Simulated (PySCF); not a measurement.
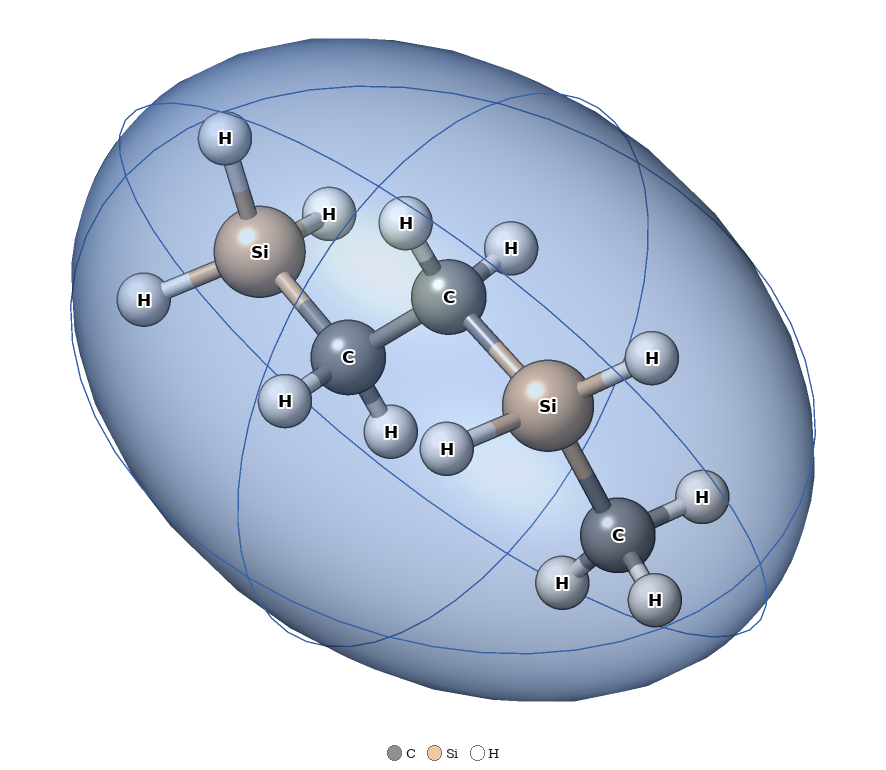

The ellipsoid shows the static dipole polarisability: its half-axes are proportional to the principal values. Geometry: a distorted geometry made from a computed GFN2-xTB structure, not a minimum. Level of theory: B3LYP/def2-SVPD (PySCF 2.14.0).

Question. How large and how anisotropic is the polarisability?

Answer. Principal values 84.1, 89.9, 120.2 bohr³; mean 98.0 bohr³ (14.53 Å³); anisotropy 33.6 bohr³, so the longest axis is 1.43 times the shortest.

The TDDFT B3LYP/def2-SVPD run behind this (17 atoms in its input) took 30 s of wall time on one thread (processor not recorded).
